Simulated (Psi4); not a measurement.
# B$_{2}$H$_{7}$ (charge −1): single-point calculation

The run: single-point calculation of B$_{2}$H$_{7}$, charge −1. Method and program: BP86/cc-pVQZ, RKS (Psi4 1.11).

The geometry comes from this level: GFN2-xTB.

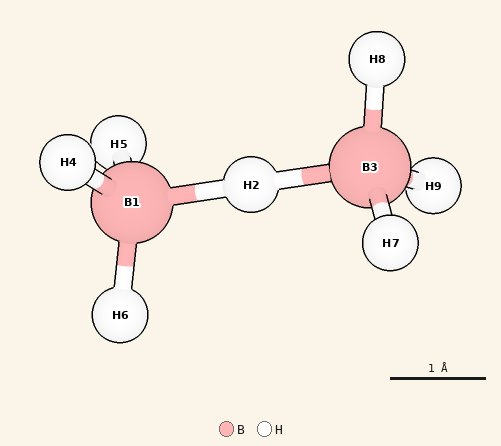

Figure 1. The input geometry (ball-and-stick view, seen at a tilt; atoms are numbered from 1 in the order of the input). Bond lengths as drawn: B–H 1.20 to 1.32 Å.

## Summary

| quantity | value |
| --- | --- |
| outcome | converged |
| total energy | −53.934827 hartree |
| basis functions | 320 |
| HOMO | −2.22 eV |
| LUMO | 4.04 eV |
| hardware | 1 thread of Intel Xeon @ 2.50GHz (Skylake/Cascade Lake), 192 GiB of memory available, shared host |
| wall time | 2.3 min |
| peak memory | 1.3 GiB |

## Input (b2h7.py)
```python
import psi4

psi4.set_memory('1600 MB')
psi4.set_num_threads(1)
psi4.set_output_file('psi4.out', False)

m = psi4.geometry("""
-1 1
B      1.88779860     0.81719317    -1.40788376
H     -0.00266451     0.00578256     0.00209760
B     -1.88581439    -0.81617271     1.40652315
H      1.31133765     2.90076740    -2.09007489
H      3.71745034     0.81288459    -0.06884272
H      2.06180459    -0.64762804    -3.12978330
H     -3.59592205    -1.24315633    -0.02099486
H     -2.36257340     0.85608373     2.86301067
H     -1.13139793    -2.68575436     2.44596701
units au
symmetry c1
""")

psi4.set_options({
    'basis': 'cc-pVQZ',
    'puream': True,
    'scf_type': 'df',
    'dft_radial_points': 99,
    'dft_spherical_points': 590,
})

energy_value = psi4.energy('bp86')
print('E =', round(energy_value, 9))
```

Command:
```bash
python b2h7.py
```

## Log
```
Psi4 1.11 release

   => Loading Basis Set <=

    Name: CC-PVQZ
    Role: ORBITAL
    Keyword: BASIS

         ---------------------------------------------------------
                                   SCF
                              RKS Reference
                        1 Threads,   1525 MiB Core
         ---------------------------------------------------------

  ==> Geometry <==

    Molecular point group: c1
    Full point group: C1

    Geometry (in Bohr), charge = -1, multiplicity = 1:

       Center              X                  Y                   Z               Mass
    ------------   -----------------  -----------------  -----------------  -----------------
         B            1.887115360517     0.816842123145    -1.407416354302    11.009305360000
         H           -0.003347749483     0.005431513145     0.002565005698     1.007825032230
         B           -1.886497629483    -0.816523756855     1.406990555698    11.009305360000
         H            1.310654410517     2.900416353145    -2.089607484302     1.007825032230
         H            3.716767100517     0.812533543145    -0.068375314302     1.007825032230
         H            2.061121350517    -0.647979086855    -3.129315894302     1.007825032230
         H           -3.596605289483    -1.243507376855    -0.020527454302     1.007825032230
         H           -2.363256639483     0.855732683145     2.863478075698     1.007825032230
         H           -1.132081169483    -2.686105406855     2.446434415698     1.007825032230

  Running in c1 symmetry.

  Rotational constants: A =      2.09750  B =      0.28678  C =      0.28676 [cm^-1]
  Rotational constants: A =  62881.45186  B =   8597.45327  C =   8596.94657 [MHz]
  Nuclear repulsion =   31.711539737989941

  Charge       = -1
  Multiplicity = 1
  Electrons    = 18
  Nalpha       = 9
  Nbeta        = 9

  ==> Algorithm <==

  SCF Algorithm Type is DF.
  DIIS enabled.
  MOM disabled.
  Fractional occupation disabled.
  Guess Type is SAD.
  Energy threshold   = 1.00e-06
  Density threshold  = 1.00e-06
  Integral threshold = 1.00e-12

  ==> Primary Basis <==

  Basis Set: CC-PVQZ
    Blend: CC-PVQZ
    Number of shells: 100
    Number of basis functions: 320
    Number of Cartesian functions: 385
    Spherical Harmonics?: true
    Max angular momentum: 4

  ==> DFT Potential <==

   => LibXC <=

    Version 7.1.2

   => Composite Functional: BP86 <=

    BP86 GGA Exchange-Correlation Functional

    Deriv               =              1
    GGA                 =           TRUE
    Meta                =          FALSE

    Exchange Hybrid     =          FALSE
    MP2 Hybrid          =          FALSE

   => Exchange Functionals <=

    1.0000     XC_GGA_X_B88

   => Correlation Functionals <=

    1.0000     XC_GGA_C_P86

   => LibXC Density Thresholds  <==

    XC_GGA_C_P86:  1.00E-15
    XC_GGA_X_B88:  1.00E-15

   => Molecular Quadrature <=

    Radial Scheme          =       TREUTLER
    Pruning Scheme         =           NONE
    Nuclear Scheme         =       TREUTLER

    Blocking Scheme        =         OCTREE
    BS radius alpha        =              1
    Pruning alpha          =              1
    Radial Points          =             99
    Spherical Points       =            590
    Total Points           =         500850
    Total Blocks           =           3528
    Max Points             =            256
    Max Functions          =            309
    Weights Tolerance      =       1.00E-15

   => Loading Basis Set <=

    Name: (CC-PVQZ AUX)
    Role: JKFIT
    Keyword: DF_BASIS_SCF

  ==> Integral Setup <==

  DFHelper Memory: AOs need 0.442 GiB; user supplied 0.442 GiB.
  SCF_SUBTYPE=INCORE selected. In-core MEM_DF algorithm will be used.
  Using in-core AOs.

  ==> MemDFJK: Density-Fitted J/K Matrices <==

    J tasked:                   Yes
    K tasked:                    No
    wK tasked:                   No
    Memory [MiB]:               452
    Algorithm:                 Core
    Schwarz Cutoff:           1E-12
    Mask sparsity (%):       4.7383
    Fitting Condition:        1E-10

   => Auxiliary Basis Set <=

  Basis Set: (CC-PVQZ AUX)
    Blend: CC-PVQZ-JKFIT
    Number of shells: 147
    Number of basis functions: 569
    Number of Cartesian functions: 746
    Spherical Harmonics?: true
    Max angular momentum: 5

  Cached 16.7% of DFT collocation blocks in 0.575 [GiB].

  Minimum eigenvalue in the overlap matrix is 3.2531314080E-05.
  Reciprocal condition number of the overlap matrix is 3.5569079039E-06.
    Using symmetric orthogonalization.

  ==> Pre-Iterations <==

  SCF Guess: Superposition of Atomic Densities via on-the-fly atomic UHF (no occupation information).

   -------------------------
    Irrep   Nso     Nmo
   -------------------------
     A        320     320
   -------------------------
    Total     320     320
   -------------------------

  ==> Iterations <==

                           Total Energy        Delta E     RMS |[F,P]|

   @DF-RKS iter SAD:   -53.03397748982012   -5.30340e+01   0.00000e+00
   @DF-RKS iter   1:   -53.50915963190441   -4.75182e-01   2.38940e-03 DIIS/ADIIS
   @DF-RKS iter   2:   -53.35554707474490    1.53613e-01   2.60051e-03 DIIS/ADIIS
   @DF-RKS iter   3:   -53.92991441422836   -5.74367e-01   2.31671e-04 DIIS/ADIIS
   @DF-RKS iter   4:   -53.93420544227624   -4.29103e-03   9.15602e-05 DIIS
   @DF-RKS iter   5:   -53.93482284148315   -6.17399e-04   7.75318e-06 DIIS
   @DF-RKS iter   6:   -53.93482605746932   -3.21599e-06   2.59253e-06 DIIS
   @DF-RKS iter   7:   -53.93482620584882   -1.48379e-07   2.18105e-06 DIIS
   @DF-RKS iter   8:   -53.93482654730362   -3.41455e-07   5.00113e-08 DIIS
  Energy and wave function converged.

  ==> Post-Iterations <==

   Electrons on quadrature grid:
      Ntotal   =   17.9999993631 ; deviation = -6.369e-07

    Orbital Energies [Eh]
    ---------------------

    Doubly Occupied:

       1A     -6.285690     2A     -6.285370     3A     -0.308511
       4A     -0.238433     5A     -0.115856     6A     -0.098376
       7A     -0.098305     8A     -0.081652     9A     -0.081595

    Virtual:

      10A      0.148511    11A      0.207059    12A      0.236444
      13A      0.243206    14A      0.245750    15A      0.245833
      16A      0.253604    17A      0.253702    18A      0.278300
      19A      0.278394    20A      0.286511    21A      0.286556
      22A      0.297157    23A      0.392743    24A      0.392758
      25A      0.402235    26A      0.453786    27A      0.477951
      28A      0.477979    29A      0.488301    30A      0.488404
      31A      0.498600    32A      0.560283    33A      0.560367
      34A      0.572154    35A      0.606502    36A      0.625307
      37A      0.626913    38A      0.641233    39A      0.641283
      40A      0.727291    41A      0.727334    42A      0.735826
      43A      0.759628    44A      0.760799    45A      0.785239
      46A      0.785421    47A      0.809125    48A      0.809423
      49A      0.854872    50A      0.921143    51A      0.921230
      52A      0.982848    53A      0.982850    54A      1.027668
      55A      1.028248    56A      1.028334    57A      1.091129
      58A      1.116658    59A      1.117031    60A      1.130610
      61A      1.135849    62A      1.135955    63A      1.189448
      64A      1.189933    65A      1.194631    66A      1.236059
      67A      1.236587    68A      1.248773    69A      1.336048
      70A      1.340801    71A      1.371918    72A      1.372006
      73A      1.389397    74A      1.389626    75A      1.405287
      76A      1.432553    77A      1.443721    78A      1.443929
      79A      1.470886    80A      1.497417    81A      1.537398
      82A      1.537675    83A      1.589769    84A      1.594858
      85A      1.595059    86A      1.717540    87A      1.717601
      88A      1.719619    89A      1.849222    90A      1.849326
      91A      1.852224    92A      1.914410    93A      1.914842
      94A      1.943965    95A      2.057044    96A      2.057386
      97A      2.107487    98A      2.107936    99A      2.117738
     100A      2.179819   101A      2.199621   102A      2.202667
     103A      2.226097   104A      2.271883   105A      2.272682
     106A      2.309101   107A      2.309264   108A      2.382788
     109A      2.383957   110A      2.425788   111A      2.583644
     112A      2.614275   113A      2.614465   114A      2.644117
     115A      2.644636   116A      2.648676   117A      2.665068
     118A      2.665104   119A      2.676837   120A      2.677090
     121A      2.692589   122A      2.692832   123A      2.697090
     124A      2.742111   125A      2.766031   126A      2.777974
     127A      2.778161   128A      2.830847   129A      2.834068
     130A      2.834920   131A      2.851803   132A      2.852356
     133A      2.873390   134A      2.873578   135A      2.907890
     136A      2.908210   137A      2.948008   138A      3.052859
     139A      3.065310   140A      3.065719   141A      3.160385
     142A      3.160606   143A      3.204587   144A      3.223750
     145A      3.223902   146A      3.253113   147A      3.339568
     148A      3.341610   149A      3.342134   150A      3.413783
     151A      3.435987   152A      3.436398   153A      3.612575
     154A      3.620999   155A      3.621739   156A      3.772969
     157A      3.773273   158A      3.858710   159A      3.859115
     160A      3.870558   161A      3.918294   162A      3.918813
     163A      3.920239   164A      3.941121   165A      3.956223
     166A      3.956369   167A      4.008189   168A      4.008603
     169A      4.022361   170A      4.161148   171A      4.161162
     172A      4.214409   173A      4.214899   174A      4.223416
     175A      4.322470   176A      4.418450   177A      4.444640
     178A      4.444924   179A      4.516742   180A      4.550797
     181A      4.551482   182A      4.598205   183A      4.598794
     184A      4.619304   185A      4.692746   186A      4.692897
     187A      4.770459   188A      4.770792   189A      4.780534
     190A      4.797599   191A      4.797736   192A      4.945200
     193A      4.997866   194A      5.037216   195A      5.063132
     196A      5.063617   197A      5.066061   198A      5.103554
     199A      5.551527   200A      5.551632   201A      5.583879
     202A      5.584799   203A      5.620190   204A      5.627592
     205A      5.628002   206A      5.894869   207A      5.950370
     208A      5.968536   209A      6.021178   210A      6.021315
     211A      6.035480   212A      6.148990   213A      6.150709
     214A      6.150755   215A      6.214028   216A      6.214587
     217A      6.274362   218A      6.274454   219A      6.381210
     220A      6.392893   221A      6.817905   222A      6.819058
     223A      6.838656   224A      6.839742   225A      6.907323
     226A      6.914374   227A      6.915464   228A      6.986170
     229A      7.019062   230A      7.131080   231A      7.198095
     232A      7.198542   233A      7.229072   234A      7.229812
     235A      7.278442   236A      7.285304   237A      7.364149
     238A      7.364514   239A      7.367287   240A      7.367460
     241A      7.463703   242A      7.464017   243A      7.491660
     244A      7.507505   245A      7.533960   246A      7.561073
     247A      7.561465   248A      7.606340   249A      7.606531
     250A      7.639340   251A      7.717038   252A      7.717625
     253A      7.838920   254A      7.865572   255A      7.865759
     256A      7.909765   257A      7.909829   258A      8.012080
     259A      8.013569   260A      8.014772   261A      8.054253
     262A      8.155809   263A      8.156122   264A      8.198864
     265A      8.199126   266A      8.220651   267A      8.226367
     268A      8.388054   269A      8.388428   270A      8.489674
     271A      8.489803   272A      8.516349   273A      8.524549
     274A      8.608636   275A      8.609199   276A      8.618424
     277A      8.618940   278A      8.631736   279A      8.635489
     280A      8.664813   281A      8.665155   282A      8.715123
     283A      8.721700   284A      8.737691   285A      8.738305
     286A      8.738863   287A      8.774911   288A      8.775658
     289A      8.791848   290A      9.024553   291A      9.025302
     292A      9.059566   293A      9.075866   294A      9.076462
     295A      9.220423   296A      9.351750   297A      9.352548
     298A      9.374032   299A      9.375475   300A      9.520181
     301A      9.533458   302A      9.533654   303A      9.579746
     304A      9.580333   305A      9.603964   306A      9.611634
     307A      9.731982   308A      9.734424   309A      9.734646
     310A      9.840055   311A      9.840381   312A      9.910864
     313A     10.429592   314A     10.844026   315A     10.844656
     316A     10.899472   317A     10.900082   318A     10.988153
     319A     18.614069   320A     19.017347

    Final Occupation by Irrep:
              A
    DOCC [     9 ]
    NA   [     9 ]
    NB   [     9 ]

  @DF-RKS Final Energy:   -53.93482654730362

   => Energetics <=

    Nuclear Repulsion Energy =             31.7115397379899413
    One-Electron Energy =                -136.2689160091940721
    Two-Electron Energy =                  61.5155886750569039
    DFT Exchange-Correlation Energy =     -10.8930389511563828
    Empirical Dispersion Energy =           0.0000000000000000
    VV10 Nonlocal Energy =                  0.0000000000000000
    Total Energy =                        -53.9348265473036150

Computation Completed

Properties will be evaluated at   0.000000,   0.000000,   0.000000 [a0]

Properties computed using the SCF density matrix

 Multipole Moments:

 ------------------------------------------------------------------------------------
     Multipole            Electronic (a.u.)      Nuclear  (a.u.)        Total (a.u.)
 ------------------------------------------------------------------------------------

 L = 1.  Multiply by 2.5417464519 to convert [e a0] to [Debye]
 Dipole X            :          0.0077849           -0.0036593            0.0041256
 Dipole Y            :          0.0044980           -0.0018859            0.0026121
 Dipole Z            :         -0.0056266            0.0025224           -0.0031042
 Magnitude           :                                                    0.0057861

 ------------------------------------------------------------------------------------

	total time  =        136 seconds =       2.27 minutes
```

## Standard output
```
E = -53.934826547
```

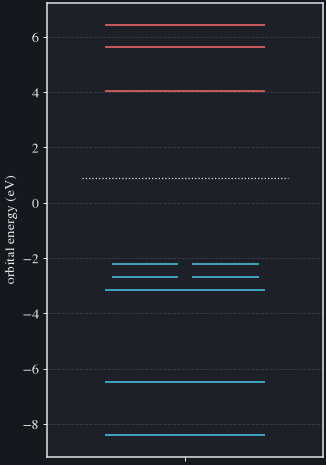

Figure 2. Orbital energies near the frontier; the dotted line parts filled from empty levels, and levels within 0.02 eV of each other stand side by side. Highest filled −2.22 eV, lowest empty 4.04 eV, 6.26 eV apart.
